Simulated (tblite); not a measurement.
## CHP: geometry relaxation

- system: CHP (methylidynephosphane), SMILES C#P
- method: GFN2-xTB geometry optimisation, gas phase (tblite 0.8.0)

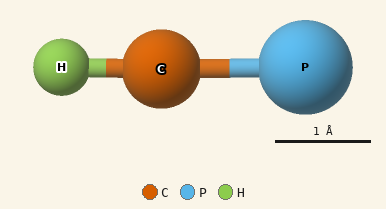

The input geometry (ball-and-stick view, seen on its broad side). Bond lengths as drawn: C–H 1.05 Å and C–P 1.52 Å.

The input:
```
{"job": {"kind": "relax", "xc": "GFN2-xTB", "basis": "xTB"}, "charge": 0, "multiplicity": 1}
C     -0.140600    -0.049400    -0.005300
P      1.329100     0.319300    -0.023000
H     -1.165600    -0.275000     0.003200
```

The first line tells a small driver script what to run in tblite; the rest is the geometry in Å.

Hardware: 1 CPU thread, shared host.

Command:
```bash
OMP_NUM_THREADS=1 python <driver script> task.json out
```

Log:
```
step      E/eV     max force
  0    -138.17642    2.690
  1    -138.13122    4.278
  2    -138.21747    0.411
  3    -138.21826    0.050
  4    -138.21831    0.043
  5    -138.21846    0.045
  6    -138.21855    0.053
  7    -138.21862    0.028
  8    -138.21863    0.006
```

Trajectory as extended XYZ (Å, eV, eV/Å), 9 frames, from step=0 to step=8:
```
3
Properties=species:S:1:pos:R:3:forces:R:3 step=0 energy=-138.17642
C    -0.1406   -0.0494   -0.0053   -2.3580  -0.5400   0.0220
P     1.3291    0.3193   -0.0230    2.6150   0.6320  -0.0290
H    -1.1656   -0.2750    0.0032   -0.2570  -0.0920   0.0060
3
Properties=species:S:1:pos:R:3:forces:R:3 step=1 energy=-138.13122
C    -0.1743   -0.0571   -0.0050    4.1500   1.0380  -0.0500
P     1.3665    0.3283   -0.0234   -2.6820  -0.6880   0.0340
H    -1.1693   -0.2763    0.0033   -1.4690  -0.3500   0.0150
3
Properties=species:S:1:pos:R:3:forces:R:3 step=2 energy=-138.21747
C    -0.1512   -0.0513   -0.0052    0.3860   0.1410  -0.0100
P     1.3528    0.3247   -0.0232   -0.2580  -0.0840   0.0050
H    -1.1786   -0.2785    0.0034   -0.1280  -0.0570   0.0050
3
Properties=species:S:1:pos:R:3:forces:R:3 step=3 energy=-138.21826
C    -0.1490   -0.0500   -0.0054   -0.0330   0.0370  -0.0050
P     1.3513    0.3241   -0.0232    0.0420  -0.0080   0.0020
H    -1.1794   -0.2791    0.0034   -0.0090  -0.0290   0.0030
3
Properties=species:S:1:pos:R:3:forces:R:3 step=4 energy=-138.21831
C    -0.1491   -0.0494   -0.0054   -0.0200   0.0380  -0.0050
P     1.3517    0.3239   -0.0232    0.0160  -0.0130   0.0020
H    -1.1796   -0.2796    0.0035    0.0040  -0.0240   0.0030
3
Properties=species:S:1:pos:R:3:forces:R:3 step=5 energy=-138.21846
C    -0.1498   -0.0462   -0.0058    0.0020   0.0300  -0.0040
P     1.3528    0.3228   -0.0230   -0.0400  -0.0210   0.0020
H    -1.1801   -0.2817    0.0037    0.0380  -0.0080   0.0020
3
Properties=species:S:1:pos:R:3:forces:R:3 step=6 energy=-138.21855
C    -0.1505   -0.0432   -0.0062    0.0090   0.0180  -0.0020
P     1.3533    0.3216   -0.0229   -0.0500  -0.0180   0.0010
H    -1.1798   -0.2835    0.0040    0.0400   0.0000   0.0010
3
Properties=species:S:1:pos:R:3:forces:R:3 step=7 energy=-138.21862
C    -0.1513   -0.0401   -0.0066    0.0070   0.0030   0.0000
P     1.3532    0.3203   -0.0227   -0.0270  -0.0070   0.0000
H    -1.1789   -0.2853    0.0042    0.0200   0.0040   0.0000
3
Properties=species:S:1:pos:R:3:forces:R:3 step=8 energy=-138.21863
C    -0.1515   -0.0396   -0.0067    0.0020   0.0000   0.0000
P     1.3529    0.3200   -0.0227   -0.0060  -0.0010   0.0000
H    -1.1785   -0.2855    0.0042    0.0040   0.0010   0.0000
```

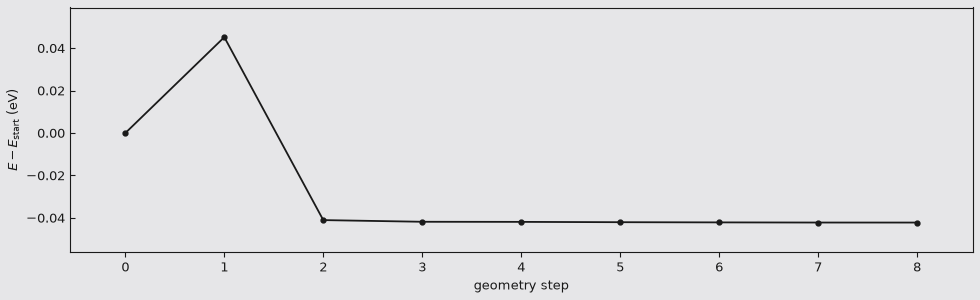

Progress of the relaxation, step by step (steps are counted from 0).

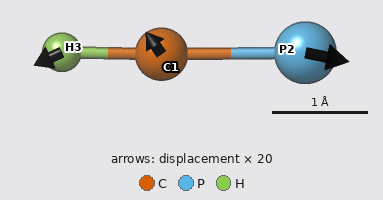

The starting structure with the displacements as black arrows, magnified 20 times (ball-and-stick view, seen on its broad side). The two geometries are laid on each other by the best rigid fit. P2 moves most after the best rigid fit: 0.024 Å. By element the largest moves are P 0.024 Å, H 0.017 Å, C 0.014 Å. Distances before and after: C1–P2 1.515 → 1.547 Å, C1–H3 1.050 → 1.056 Å. After 8 geometry steps the energy has fallen by 0.042 eV. The largest force component goes from 2.6 to 0.006 eV/Å. (Atoms are counted from 1 in the order of the input.)

Key numbers:

```json
{"quantity": "outcome", "value": "converged"}
{"quantity": "total energy", "value": "−138.2186 eV"}
{"quantity": "peak memory", "value": "0.19 GiB"}
```

The GFN2-xTB geometry optimisation behind this (3 atoms in its input) took 0.03 s of wall time on one thread of Arm Neoverse N1. The machine was shared, so the time is rough.
